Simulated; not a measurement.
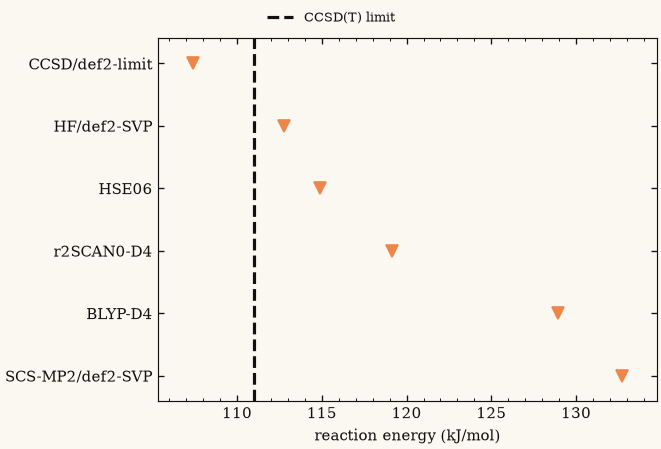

Electronic reaction energy of BGeH₃F₂ (F[BH][GeH2][F]) + H₂ ([H][H]) → BGeH₄F ([BH2][GeH2][F]) + HF (F) (SMILES in brackets) at several levels (functionals in def2-TZVPP unless a basis is named), isolated molecules at PBE0-D4 triple-zeta geometries, minima by their frequencies, no zero-point or thermal terms. The line is frozen-core CCSD(T) at the basis limit (MP2 extrapolated from triple and quadruple zeta, plus CCSD(T) less MP2 in a smaller set). No dispersion term is added to HSE06. The distance of HF/def2-SVP and SCS-MP2/def2-SVP to the limit includes basis error.

**What range do the values span, the line included?**

From 107.4 kJ/mol (CCSD/def2-limit) to 132.7 kJ/mol (SCS-MP2/def2-SVP).

**Give the values.**

```tsv
level	kJ/mol	less CCSD(T) limit
CCSD/def2-limit	107.4	−3.6
HF/def2-SVP	112.8	1.8
HSE06	114.9	3.9
r2SCAN0-D4	119.2	8.2
BLYP-D4	128.9	18.0
SCS-MP2/def2-SVP	132.7	21.7
CCSD(T) limit	111.0	0.0
```

Known limits of this run: no scalar relativity up to krypton; outer-core shells are correlated without core-valence functions, which makes the correlated values less sure; one conformer of each flexible molecule.
